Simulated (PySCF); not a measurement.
```xyz
3
charge 0, multiplicity 2
B    -0.6802   -0.0340    0.0000
Cl    0.1071    0.0054    1.5287
Cl    0.1071    0.0054   -1.5287
```

Computed geometry: PBE0/def2-TZVP optimisation.

Describe the molecule in this file.

Formula BCl₂. The point group is C2v. It is an open-shell species. Coordination: 1 B bent.

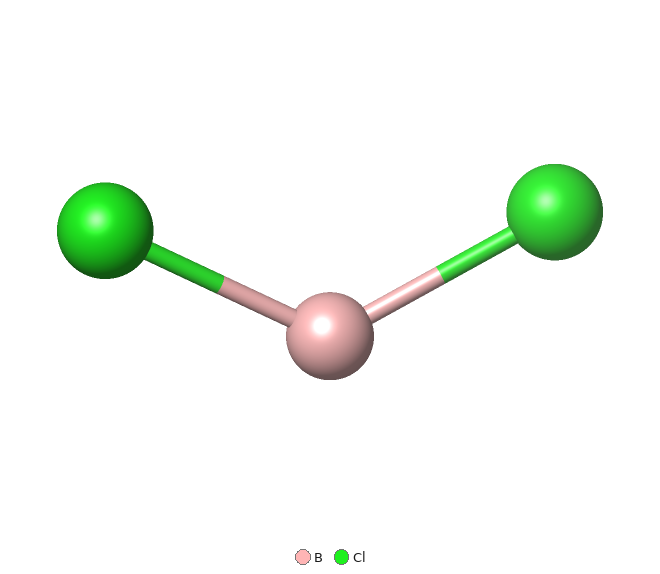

Run time: the run behind this (3 atoms in its input) took 28 s (wall time) on 2 threads of Arm Neoverse V1. The host was shared with other jobs.
